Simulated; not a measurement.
# Layer-resolved density of states of 1T-BiTeI under honeycomb InAs

The density of states of 1T-BiTeI under honeycomb InAs, projected onto the atoms of each layer (PBE-D3(BJ), 48 × 48 k-points in the plane). Symbols along the top name the layers, the dashed line is the valence edge. The brightest or darkest 1 % of values share one colour.

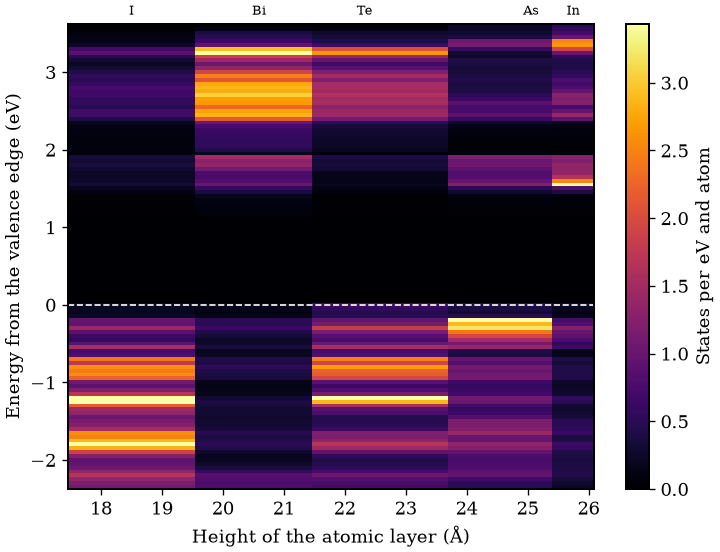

The lower sheet, 1T-BiTeI, has hardly any states from −0.1 to 1.5 eV, the upper one, honeycomb InAs, from −0.1 to 1.4 eV. One pair of edges nearly coincides, so the kind of alignment isn't certain. Spin–orbit coupling is left out. Both sheets share one cell in the plane, so at least one of them is strained.

Values given without a source come from calculations.

Measured cost: 6.2 min on 4 threads of Arm Neoverse V1, shared host (SCF, bands and DOS, PBE-D3(BJ), InBiTeAsI, 5 atoms, k-mesh 48×48×1, cutoff 420 eV).
